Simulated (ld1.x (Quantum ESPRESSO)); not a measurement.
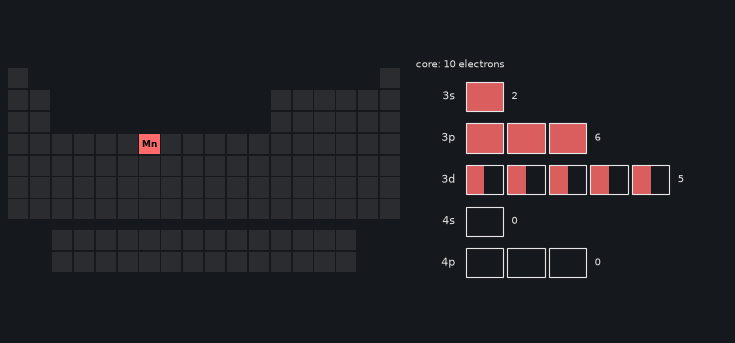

**Figure 1.** Left, the place of manganese in the periodic table; right, the valence shells of the reference configuration: a box for each of the 2l + 1 orbitals, shaded by the share of the shell that is filled, with the electron count at the right.

Run report: Mn, pseudopotential generation (part 1 of 2)

System: manganese (Mn, Z = 25), core [Ne], reference valence 3s2 3p6 3d5 4s0 4p0 (an ion of charge +2), valence charge 15.
Method: PAW potential, Wu–Cohen, non-relativistic, made with ld1.x (Quantum ESPRESSO) 7.5.

**Input**
```
 &input
   title='Mn', zed=25., rel=0, dft='WC', iswitch=3,
   config='[Ar] 3d5 4s0 4p0',
   nld=3, rlderiv=1.90, eminld=-9.0, emaxld=5.0, deld=0.04
 /
 &inputp
   pseudotype=3, lpaw=.true., tm=.true., lloc=-1, rcloc=1.30,
   nlcc=.false.,
   which_augfun='BESSEL', rmatch_augfun=1.20,
   file_pseudopw='Mn.UPF', file_wfcaegen='ae.wfc', file_wfcncgen='nc.wfc', file_beta='beta', file_chi='chi', file_wfcusgen='us.wfc'
 /
6
3S  1  0   2.00   0.00  1.15  1.55  0.0
4S  2  0   0.00   0.00  1.15  1.55  0.0
3P  2  1   6.00   0.00  1.30  1.60  0.0
4P  3  1   0.00   0.00  1.30  1.60  0.0
3D  3  2   5.00   0.00  1.35  1.75  0.0
3D  3  2   0.00   0.45  1.35  1.75  0.0
 &test
   configts(1)='3s2 3p6 3d5 4s0 4p0'
 /
```

**Input of the test run**
```
 &input
   title='Mn', zed=25., rel=0, dft='WC', iswitch=2,
   config='[Ar] 3d5 4s0 4p0'
 /
 &test
   file_pseudo='Mn.UPF', nconf=8,
   configts(1)='3s2 3p6 3d5 4s0 4p0',
   configts(2)='3s2 3p6 3d5 4s2 4p0',
   configts(3)='3s2 3p6 3d5 4s1 4p0',
   configts(4)='3s2 3p6 3d4 4s0 4p0',
   configts(5)='3s2 3p6 3d5.5 4s1.5 4p0',
   configts(6)='3s1 3p6 3d5 4s2 4p0',
   configts(7)='3s2 3p6 3d5 4s1.5 4p0',
   configts(8)='3s2 3p6 3d5 4s0 4p1'
 /
```

Launched with:
```bash
ld1.x < Mn.in > Mn.out
```

**Output**
```
     Program LD1 v.7.5
     --------------------------- All-electron run ----------------------------

     Mn

     atomic number is 25.00
     dft =WC   lsd =0 sic =0 latt =0  beta=0.20 tr2=1.0E-14
     Exchange-correlation= WC
                           (   1   4  11   4   0   0   0)
     mesh =1187 r(mesh) = 100.09544 a.u. xmin = -7.00 dx = 0.01250
     1 Ry =  13.60569312 eV

     n l     nl                  e(Ry)          e(Ha)          e(eV)
     1 0     1S 1( 2.00)      -469.6375      -234.8187     -6389.7435
     2 0     2S 1( 2.00)       -55.1099       -27.5549      -749.8082
     2 1     2P 1( 6.00)       -47.4503       -23.7251      -645.5938
     3 0     3S 1( 2.00)        -7.4741        -3.7370      -101.6900
     3 1     3P 1( 6.00)        -5.2867        -2.6434       -71.9295
     3 2     3D 1( 5.00)        -1.7975        -0.8987       -24.4561
     4 0     4S 1( 0.00)        -1.3957        -0.6978       -18.9894
     4 1     4P 1( 0.00)        -1.0012        -0.5006       -13.6219

     final scf error:  2.9E-15 reached in  36 iterations

     Etot =   -2298.586215 Ry,   -1149.293107 Ha,  -31273.858652 eV

     Ekin =    2296.764494 Ry,    1148.382247 Ha,   31249.072886 eV
     Encl =   -5433.421978 Ry,   -2716.710989 Ha,  -73925.472040 eV
     Eh   =     939.636991 Ry,     469.818496 Ha,   12784.412548 eV
     Exc  =    -101.565722 Ry,     -50.782861 Ha,   -1381.872047 eV

     normalization and overlap integrals

     s(1S/1S) =  1.000000  <r> =   0.0616  <r2> =    0.0051  r(max) =   0.0405
     s(2S/2S) =  1.000000  <r> =   0.2826  <r2> =    0.0943  r(max) =   0.2360
     s(2P/2P) =  1.000000  <r> =   0.2483  <r2> =    0.0758  r(max) =   0.1885
     s(3S/3S) =  1.000000  <r> =   0.8612  <r2> =    0.8561  r(max) =   0.7454
     s(3P/3P) =  1.000000  <r> =   0.9077  <r2> =    0.9710  r(max) =   0.7547
     s(3D/3D) =  1.000000  <r> =   1.1398  <r2> =    1.6775  r(max) =   0.7547
     s(4S/4S) =  1.000000  <r> =   2.6180  <r2> =    7.7730  r(max) =   2.2674
     s(4P/4P) =  1.000000  <r> =   3.1107  <r2> =   11.0068  r(max) =   2.7010

     ------------------------ End of All-electron run ------------------------

     --------------------- Generating PAW atomic setup --------------------

      Generating local potential from pseudized AE potential:
      Matching radius rcloc =   1.3000

      Local pseudo, rcloc= 1.292 Estimated cut-off energy=    14.18 Ry

      Computing core charge for PAW:

       r > 0.42 : true rho core
       r < 0.42 : rho core = a sin(br)/r    a=  40.56  b=   6.29

      Integrated core pseudo-charge :   3.63
      Wfc-us  3S rcutus= 1.539  Estimated cut-off energy=    23.27 Ry
      Wfc-us  4S rcutus= 1.539  Estimated cut-off energy=    48.24 Ry
      Wfc-us  3P rcutus= 1.618  Estimated cut-off energy=    32.60 Ry
      Wfc-us  4P rcutus= 1.618  Estimated cut-off energy=    62.08 Ry
      Wfc-us  3D rcutus= 1.744  Estimated cut-off energy=    38.49 Ry
      Wfc-us  3D rcutus= 1.744  Estimated cut-off energy=    70.32 Ry

     Required augmentation: BESSEL   radius:    1.200000
     Suggested rho cutoff for augmentation:  67.41 Ry

     Estimated PAW energy = -281.988680 Ryd

     The PAW screened D coefficients
     3.26172     4.19215     0.00000     0.00000     0.00000     0.00000
     4.19215     2.49483     0.00000     0.00000     0.00000     0.00000
     0.00000     0.00000    -2.77703     0.59401     0.00000     0.00000
     0.00000     0.00000     0.59401    -0.10547     0.00000     0.00000
     0.00000     0.00000     0.00000     0.00000    -1.66650    -0.74579
     0.00000     0.00000     0.00000     0.00000    -0.74579    -3.58747

     The PAW descreened D coefficients (US)
     2.81740     0.26254     0.00000     0.00000     0.00000     0.00000
     0.26254    -0.82226     0.00000     0.00000     0.00000     0.00000
     0.00000     0.00000     3.76763    -1.54152     0.00000     0.00000
     0.00000     0.00000    -1.54152    -3.22531     0.00000     0.00000
     0.00000     0.00000     0.00000     0.00000     6.08836    -0.54986
     0.00000     0.00000     0.00000     0.00000    -0.54986    -9.48674

     ------------------- End of pseudopotential generation -------------------

     --------------------------- All-electron run ----------------------------

     Mn

     atomic number is 25.00
     dft = SLA  PW   WCX  PBC   lsd =0 sic =0 latt =0  beta=0.20 tr2=1.0E-14
     Exchange-correlation=  SLA  PW   WCX  PBC
                           (   1   4  11   4   0   0   0)
     mesh =1187 r(mesh) = 100.09544 a.u. xmin = -7.00 dx = 0.01250
     1 Ry =  13.60569312 eV

     n l     nl                  e(Ry)          e(Ha)          e(eV)
     1 0     1S 1( 2.00)      -469.6375      -234.8187     -6389.7435
     2 0     2S 1( 2.00)       -55.1099       -27.5549      -749.8082
     2 1     2P 1( 6.00)       -47.4503       -23.7251      -645.5938
     3 0     3S 1( 2.00)        -7.4741        -3.7370      -101.6900
     3 1     3P 1( 6.00)        -5.2867        -2.6434       -71.9295
     3 2     3D 1( 5.00)        -1.7975        -0.8987       -24.4561
     4 0     4S 1( 0.00)        -1.3957        -0.6978       -18.9894
     4 1     4P 1( 0.00)        -1.0012        -0.5006       -13.6219

     final scf error:  2.9E-15 reached in  36 iterations

     Etot =   -2298.586215 Ry,   -1149.293107 Ha,  -31273.858652 eV

     Ekin =    2296.764494 Ry,    1148.382247 Ha,   31249.072886 eV
     Encl =   -5433.421978 Ry,   -2716.710989 Ha,  -73925.472040 eV
     Eh   =     939.636991 Ry,     469.818496 Ha,   12784.412548 eV
     Exc  =    -101.565722 Ry,     -50.782861 Ha,   -1381.872047 eV

     normalization and overlap integrals

     s(1S/1S) =  1.000000  <r> =   0.0616  <r2> =    0.0051  r(max) =   0.0405
     s(2S/2S) =  1.000000  <r> =   0.2826  <r2> =    0.0943  r(max) =   0.2360
     s(2P/2P) =  1.000000  <r> =   0.2483  <r2> =    0.0758  r(max) =   0.1885
     s(3S/3S) =  1.000000  <r> =   0.8612  <r2> =    0.8561  r(max) =   0.7454
     s(3P/3P) =  1.000000  <r> =   0.9077  <r2> =    0.9710  r(max) =   0.7547
     s(3D/3D) =  1.000000  <r> =   1.1398  <r2> =    1.6775  r(max) =   0.7547
     s(4S/4S) =  1.000000  <r> =   2.6180  <r2> =    7.7730  r(max) =   2.2674
     s(4P/4P) =  1.000000  <r> =   3.1107  <r2> =   11.0068  r(max) =   2.7010

     ------------------------ End of All-electron run ------------------------

     Computing logarithmic derivative in   1.89154
     Computing logarithmic derivative in   1.89154
     Computing the partial wave expansion
     R is outside the sphere for l=    0 j= 0.00
     R is outside the sphere for l=    0 j= 0.00
     R is outside the sphere for l=    1 j= 0.00
     R is outside the sphere for l=    1 j= 0.00
     R is outside the sphere for l=    2 j= 0.00
     R is outside the sphere for l=    2 j= 0.00

     ---------------------- Testing the pseudopotential ----------------------

     Mn

     atomic number is 25.00   valence charge is 15.00
     dft = SLA  PW   WCX  PBC   lsd =0 sic =0 latt =0  beta=0.20 tr2=1.0E-14
     mesh =1187 r(mesh) = 100.09544 xmin = -7.00 dx = 0.01250

     n l     nl             e AE (Ry)        e PS (Ry)    De AE-PS (Ry)
     1 0     3S   1( 2.00)       -7.47408       -7.47408        0.00000
     2 1     3P   1( 6.00)       -5.28672       -5.28672        0.00000
     3 2     3D   1( 5.00)       -1.79749       -1.79749        0.00000
     2 0     4S   1( 0.00)       -1.39570       -1.39570        0.00000
     3 1     4P   1( 0.00)       -1.00119       -1.00119        0.00000

     eps = 1.8E-19  iter =  1

     Etot =   -2298.586215 Ry,   -1149.293107 Ha,  -31273.858652 eV
     Etotps =  -281.988680 Ry,    -140.994340 Ha,   -3836.651447 eV

     Ekin =     234.585073 Ry,     117.292536 Ha,    3191.692510 eV
     Encl =    -571.850663 Ry,    -285.925331 Ha,   -7780.424627 eV
     Ehrt =     156.842632 Ry,      78.421316 Ha,    2133.952717 eV
     Ecxc =    -101.565722 Ry,     -50.782861 Ha,   -1381.872047 eV

     ---------------------- End of pseudopotential test ----------------------
```

**Output of the test run (extracts)**
```
     ---------------------- Testing the pseudopotential ----------------------

     Mn

     atomic number is 25.00   valence charge is 15.00
     dft =SLA  PW   WCX  PBC   lsd =0 sic =0 latt =0  beta=0.20 tr2=1.0E-14
     mesh =1187 r(mesh) = 100.09544 xmin = -7.00 dx = 0.01250

     n l     nl             e AE (Ry)        e PS (Ry)    De AE-PS (Ry)
     1 0     3S   1( 2.00)       -7.47408       -7.47408       -0.00000
     2 1     3P   1( 6.00)       -5.28672       -5.28672       -0.00000
     3 2     3D   1( 5.00)       -1.79749       -1.79749       -0.00000
     2 0     4S   1( 0.00)       -1.39570       -1.39570       -0.00000
     3 1     4P   1( 0.00)       -1.00119       -1.00119       -0.00000

     eps = 1.1E-18  iter =  1

     Etot =   -2298.586215 Ry,   -1149.293107 Ha,  -31273.858653 eV
     Etotps =  -281.988680 Ry,    -140.994340 Ha,   -3836.651447 eV

     Ekin =     234.585073 Ry,     117.292536 Ha,    3191.692510 eV
     Encl =    -571.850663 Ry,    -285.925331 Ha,   -7780.424627 eV
     Ehrt =     156.842632 Ry,      78.421316 Ha,    2133.952717 eV
     Ecxc =    -101.565722 Ry,     -50.782861 Ha,   -1381.872047 eV

     ---------------------- End of pseudopotential test ----------------------

     ---------------------- Testing the pseudopotential ----------------------

     Mn

     atomic number is 25.00   valence charge is 15.00
     dft =SLA  PW   WCX  PBC   lsd =0 sic =0 latt =0  beta=0.20 tr2=1.0E-14
     mesh =1187 r(mesh) = 100.09544 xmin = -7.00 dx = 0.01250

     n l     nl             e AE (Ry)        e PS (Ry)    De AE-PS (Ry)
     1 0     3S   1( 2.00)       -6.17262       -6.17251       -0.00011
     2 1     3P   1( 6.00)       -3.98436       -3.98302       -0.00134
     3 2     3D   1( 5.00)       -0.51748       -0.51753        0.00006
     2 0     4S   1( 2.00)       -0.37179       -0.37239        0.00060
     3 1     4P   1( 0.00)       -0.09984       -0.10059        0.00074

     eps = 2.0E-15  iter = 20

     Etot =   -2300.322630 Ry,   -1150.161315 Ha,  -31297.483790 eV
     Etotps =  -283.726393 Ry,    -141.863197 Ha,   -3860.294240 eV
     dEtot_ae =      -1.736416 Ry
     dEtot_ps =      -1.737713 Ry,   Delta E=       0.001298 Ry

     Ekin =     237.292792 Ry,     118.646396 Ha,    3228.532912 eV
     Encl =    -593.605039 Ry,    -296.802519 Ha,   -8076.407995 eV
     Ehrt =     174.898111 Ry,      87.449056 Ha,    2379.610031 eV
     Ecxc =    -102.312258 Ry,     -51.156129 Ha,   -1392.029188 eV

     ---------------------- End of pseudopotential test ----------------------

     ---------------------- Testing the pseudopotential ----------------------

     Mn

     atomic number is 25.00   valence charge is 15.00
     dft =SLA  PW   WCX  PBC   lsd =0 sic =0 latt =0  beta=0.20 tr2=1.0E-14
     mesh =1187 r(mesh) = 100.09544 xmin = -7.00 dx = 0.01250

     n l     nl             e AE (Ry)        e PS (Ry)    De AE-PS (Ry)
     1 0     3S   1( 2.00)       -6.77555       -6.77591        0.00036
     2 1     3P   1( 6.00)       -4.58807       -4.58762       -0.00045
     3 2     3D   1( 5.00)       -1.11380       -1.11424        0.00044
     2 0     4S   1( 1.00)       -0.86201       -0.86284        0.00082
     3 1     4P   1( 0.00)       -0.52319       -0.52376        0.00058

     eps = 3.1E-15  iter = 15

     Etot =   -2299.710150 Ry,   -1149.855075 Ha,  -31289.150569 eV
     Etotps =  -283.113156 Ry,    -141.556578 Ha,   -3851.950714 eV
     dEtot_ae =      -1.123935 Ry
     dEtot_ps =      -1.124475 Ry,   Delta E=       0.000540 Ry

     Ekin =     236.327037 Ry,     118.163518 Ha,    3215.393136 eV
     Encl =    -583.728353 Ry,    -291.864176 Ha,   -7942.028834 eV
     Ehrt =     166.230183 Ry,      83.115092 Ha,    2261.676858 eV
     Ecxc =    -101.942022 Ry,     -50.971011 Ha,   -1386.991873 eV

     ---------------------- End of pseudopotential test ----------------------

     ---------------------- Testing the pseudopotential ----------------------

     Mn

     atomic number is 25.00   valence charge is 15.00
     dft =SLA  PW   WCX  PBC   lsd =0 sic =0 latt =0  beta=0.20 tr2=1.0E-14
     mesh =1187 r(mesh) = 100.09544 xmin = -7.00 dx = 0.01250

     n l     nl             e AE (Ry)        e PS (Ry)    De AE-PS (Ry)
     1 0     3S   1( 2.00)       -8.81063       -8.81177        0.00113
     2 1     3P   1( 6.00)       -6.60530       -6.60689        0.00159
     3 2     3D   1( 4.00)       -3.04614       -3.04727        0.00113
     2 0     4S   1( 0.00)       -2.17895       -2.17761       -0.00134
     3 1     4P   1( 0.00)       -1.70007       -1.74039        0.04032  !

     eps = 7.9E-15  iter = 17

     Etot =   -2296.182019 Ry,   -1148.091009 Ha,  -31241.147899 eV
     Etotps =  -279.584124 Ry,    -139.792062 Ha,   -3803.935800 eV
     dEtot_ae =       2.404196 Ry
     dEtot_ps =       2.404556 Ry,   Delta E=      -0.000360 Ry

     Ekin =     231.904662 Ry,     115.952331 Ha,    3155.223671 eV
     Encl =    -551.372652 Ry,    -275.686326 Ha,   -7501.807095 eV
     Ehrt =     140.279927 Ry,      70.139964 Ha,    1908.605642 eV
     Ecxc =    -100.396063 Ry,     -50.198031 Ha,   -1365.958018 eV

     ---------------------- End of pseudopotential test ----------------------
```

(Continued in part 2.) Outcome of the run: generated, but the overlap operator is not positive, so unusable.

The run behind this took 1.9 s (wall time) on one thread (processor not recorded).
